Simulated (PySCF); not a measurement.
```yaml
atoms:
  - { symbol: F, position_ang: [2.7127, -0.9646, -0.2998] }
  - { symbol: B, position_ang: [2.1874, 0.2325, -0.4581] }
  - { symbol: F, position_ang: [3.0552, 1.1577, -0.8069] }
  - { symbol: C, position_ang: [0.6434, 0.5112, -0.2504] }
  - { symbol: C, position_ang: [0.1284, 0.1552, 1.1623] }
  - { symbol: C, position_ang: [-1.3843, 0.0334, 0.9789] }
  - { symbol: C, position_ang: [-1.5606, -0.4615, -0.4199] }
  - { symbol: S, position_ang: [-2.9379, -1.0203, -1.0559] }
  - { symbol: C, position_ang: [-0.2579, -0.3614, -1.1494] }
  - { symbol: H, position_ang: [0.4078, 1.5615, -0.4456] }
  - { symbol: H, position_ang: [0.5451, -0.8039, 1.4730] }
  - { symbol: H, position_ang: [0.4039, 0.9086, 1.8977] }
  - { symbol: H, position_ang: [-1.8641, 1.0135, 1.0604] }
  - { symbol: H, position_ang: [-1.8640, -0.6224, 1.7053] }
  - { symbol: H, position_ang: [0.1591, -1.3686, -1.2475] }
  - { symbol: H, position_ang: [-0.3817, 0.0382, -2.1555] }
```

Geometry: GFN2-xTB.

The calculation used PBE0/pcSseg-1, SCF density, gas phase, non-relativistic (PySCF).

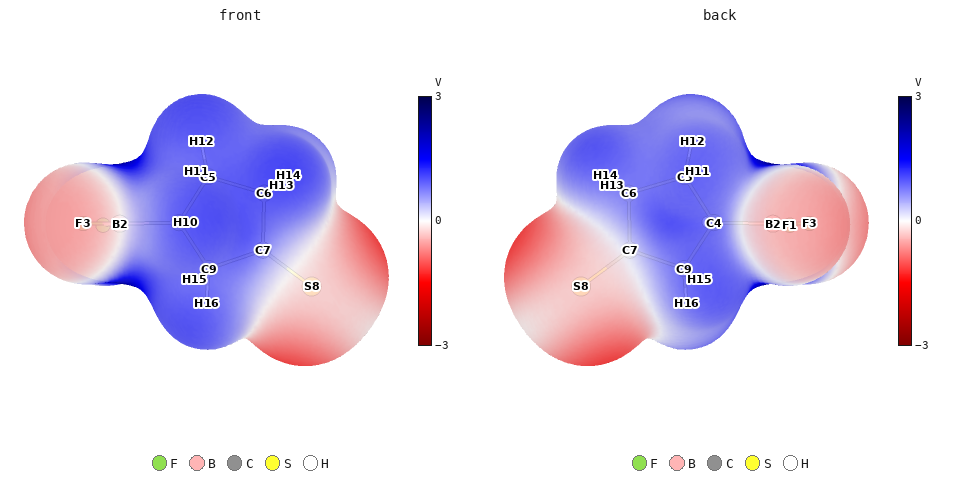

C5H7BF2S. The electrostatic potential painted on the density surface at 0.002 e/bohr³, seen from the front and from behind; red is negative and blue positive.

Which sites attract a positive test charge, and which a negative one?

Answer. A positive charge is drawn to the negative regions and a negative charge to the positive ones. The most negative region (about −1.1 V, or −25 kcal/mol for a unit charge) lies over S8, the most positive (about +2.3 V, or +53 kcal/mol for a unit charge) over B2.

Run time: the PBE0/pcSseg-1 NMR shielding run behind this (16 atoms in its input) took 71 s on one thread of Arm Neoverse N1, with a peak memory of 0.87 GiB. The host was shared, so the time is rough.
